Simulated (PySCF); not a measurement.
C2H8N3Si2 (doublet)

```xyz
15

C    -2.4544    0.2079   -0.6442
C    -1.2939   -0.4198   -0.7172
Si    0.2927    0.1952    0.0700
N     0.1540    1.8874    0.3650
N     1.7367   -0.4641   -0.6671
Si    2.3082   -1.3209    0.7447
N     0.8623   -0.6657    1.4733
H    -3.3575   -0.1773   -1.0958
H    -2.5532    1.1444   -0.1202
H    -1.2440   -1.3629   -1.2458
H     0.9431    2.3540    0.7810
H    -0.2485    2.4608   -0.3564
H     2.1417   -0.3326   -1.5754
H     2.2201   -2.7762    0.5647
H     0.4884   -0.7221    2.4016
```

Geometry: GFN2-xTB.

These are results of UKS B3LYP, pcH-1 on C H N Si, non-relativistic, mean-field spin-orbit, GIAO (PySCF), not measurements.

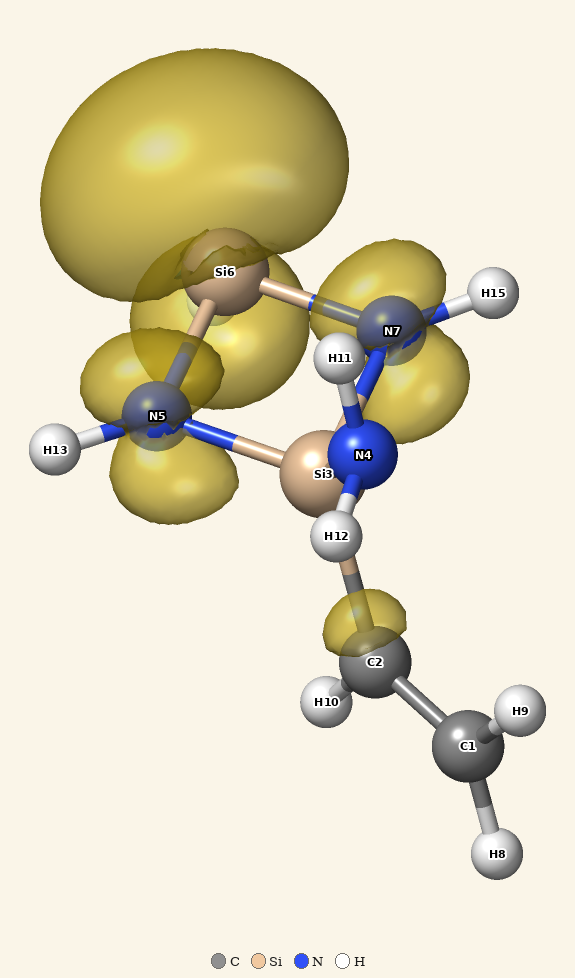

Figure 1. Isosurfaces of the spin density at +0.015 (yellow) and −0.015 e/Å³ (cyan), seen at an oblique angle.

> Describe the spin distribution.

The unpaired spin (1 electron) lies mostly on Si6 (about 0.7), H14 (about 0.1), N5 (about 0.1) and N7 (about 0.1), in electrons by Hirshfeld's partition.

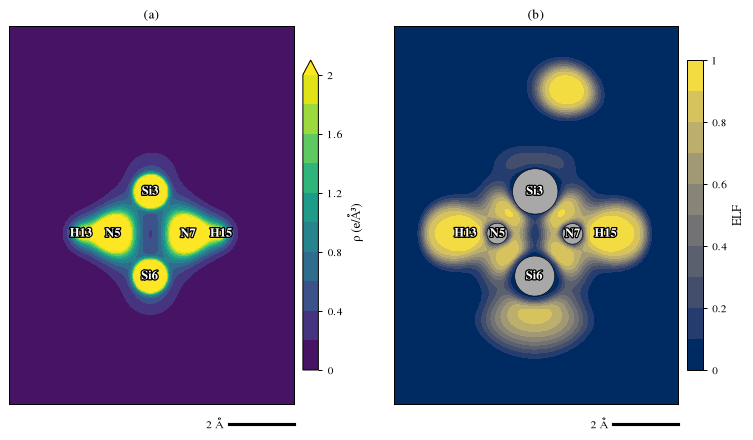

Figure 2. (a) total electron density; (b) ELF on the plane of atoms Si3, N7 and Si6. Grey discs cover the atomic cores in the ELF map.

> Read the bonding off the picture.

- The section cuts through Si, N and H sites.
- Si–N (1.75 Å): ρ is about 1 e/Å³ halfway; the ELF peaks at about 0.90 between the atoms: a shared but strongly polarised pair.
- N–H (1.00 Å): ρ is about 2.8 e/Å³ halfway; the ELF climbs to about 1 towards the hydrogen, as it does in any bond to H; a covalent bond by its length.

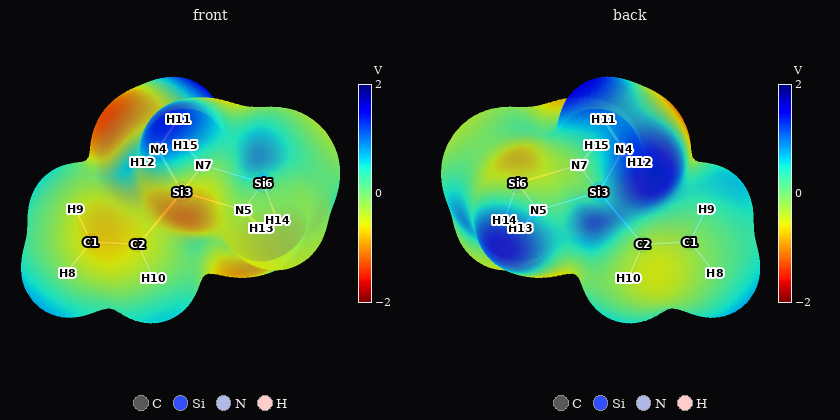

Figure 3. The molecular electrostatic potential painted on the density surface at 0.002 e/bohr³, seen from the front and from behind; the colour scale runs from red (negative) to blue (positive).

> Describe the electrostatic potential map.

The most negative region (about −1.3 V) lies over N4, the most positive (about +1.6 V) over H11 and H12. N4 is a likely acceptor of a hydrogen bond.

The PySCF run behind this (15 atoms in its input) took 68 s of wall time on one thread of Arm Neoverse V2, with a peak memory of 1 GiB. The host was shared with other jobs.
